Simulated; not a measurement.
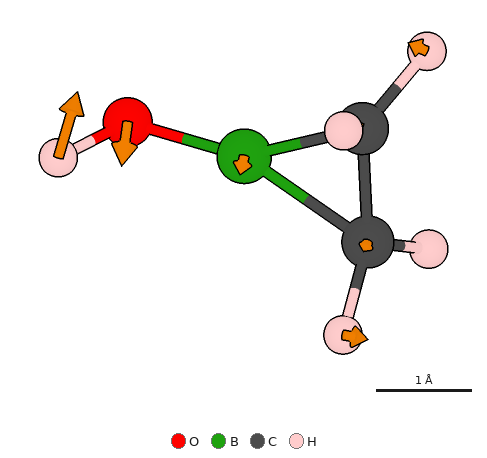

This is a relaxation of C2H5BO (coarse preliminary run). The starting structure is drawn; orange arrows show the displacements, at their true length. The two geometries are superimposed by the best rigid fit.

Style: ball-and-stick. Shown at a tilt.

The start comes from a force field.

The calculation used RKS PBE-D4/def2-SVP.

Input file:
```yaml
crystal:
  periodic: [false, false, false]
  atoms:
    - {symbol: O, position_ang: [-0.786700, 0.854200, -1.786300]}
    - {symbol: B, position_ang: [-0.251100, 0.239600, -0.635900]}
    - {symbol: C, position_ang: [0.887500, 0.033800, 0.441500]}
    - {symbol: C, position_ang: [-0.186300, -0.826200, 0.557700]}
    - {symbol: H, position_ang: [-1.353600, 1.645000, -1.438100]}
    - {symbol: H, position_ang: [1.831500, -0.423900, 0.031500]}
    - {symbol: H, position_ang: [1.007100, 0.860400, 1.198400]}
    - {symbol: H, position_ang: [-0.087000, -1.863600, 0.201800]}
    - {symbol: H, position_ang: [-0.972900, -0.565600, 1.412200]}
basis:
  gaussian: {orbitals: def2-SVP}
hamiltonian: {xc: pbe, dispersion: d4}
relax: {f_tol: 0.03, max_steps: 200}
```

Command:
```bash
dft run in.yaml --threads 2 --pin off --events-out ev --progress --plain --max-ram 4352MiB
```

### Atoms of which element are displaced furthest, and by how much?

Hydrogen: up to 0.75 Å, against 0.51 Å for oxygen.

### Describe the change and its energy.

The atom that moves furthest after the best rigid fit is H5 (0.75 Å). Largest moves by element: H 0.75 Å, O 0.51 Å, B 0.23 Å, C 0.16 Å. Some distances before and after: C3–C4 1.381 → 1.584 Å, C4–H9 1.190 → 1.105 Å, B2–C4 1.602 → 1.530 Å, O1–B2 1.410 → 1.350 Å. Bond angles that change, for instance: C3–B2–C4 51.4° → 62.2°, B2–C4–H9 111.3° → 121.0°, O1–B2–C4 156.0° → 147.0°. Among other motions, torsion angles change about O1–B2 by about 90°. After 11 geometry steps the energy has fallen by 38.5 kcal/mol. The largest force component goes from 7 to 0.0078 eV/Å.

Timing: the run behind this (9 atoms in its input) took 6 s on 2 threads of AMD EPYC 9B45. The host was shared, and the program was a development build.
